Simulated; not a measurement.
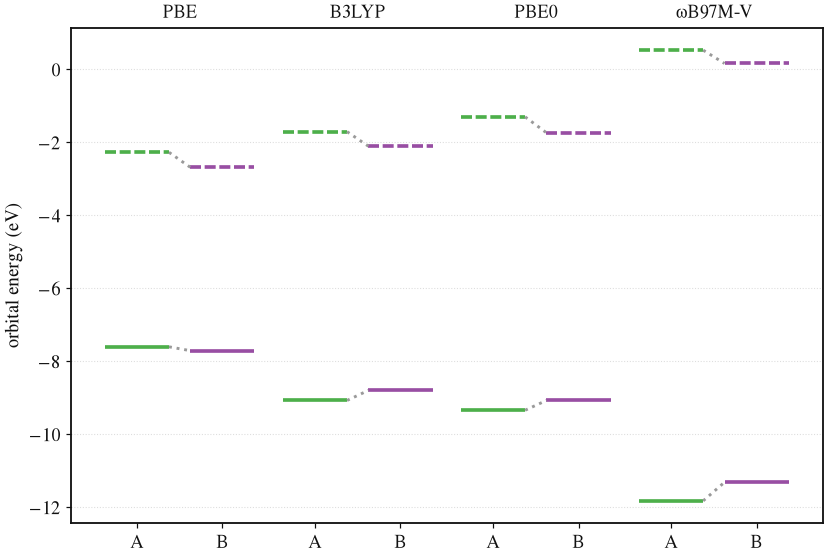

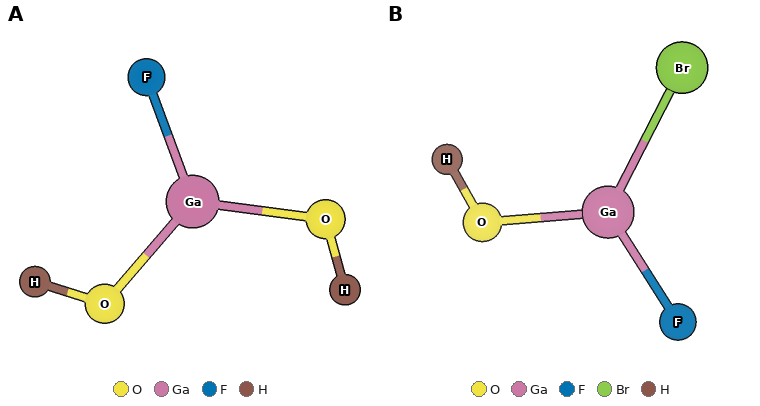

One change: A, GaH₂O₂F (SMILES [OH][Ga]([OH])[F]), becomes B, GaHOBrF (SMILES [OH][Ga]([F])[Br]). OH on Ga is replaced by Br. HOMO (solid) and LUMO (dashed) computed in def2-TZVPP at PBE0-D4/def2-TZVP geometries, both minima by their frequencies, gas phase. Empty levels above zero depend strongly on the basis.

What does the change do to HOMO and LUMO?

Answer. PBE: the HOMO falls by 0.11 eV, the LUMO falls by 0.41 eV, and the separation goes from 5.33 to 5.02 eV. B3LYP: the HOMO rises by 0.28 eV, the LUMO falls by 0.40 eV, and the separation goes from 7.37 to 6.69 eV. PBE0: the HOMO rises by 0.27 eV, the LUMO falls by 0.44 eV, and the separation goes from 8.04 to 7.34 eV. ωB97M-V: the HOMO rises by 0.51 eV, the LUMO falls by 0.36 eV, and the separation goes from 12.35 to 11.48 eV.

Do the functionals agree on the effect?

Answer. Not on every direction; the HOMO shift lies between −0.11 and 0.51 eV and the LUMO shift between −0.44 and −0.36 eV, while the separations themselves differ by up to 7.0 eV between functionals.
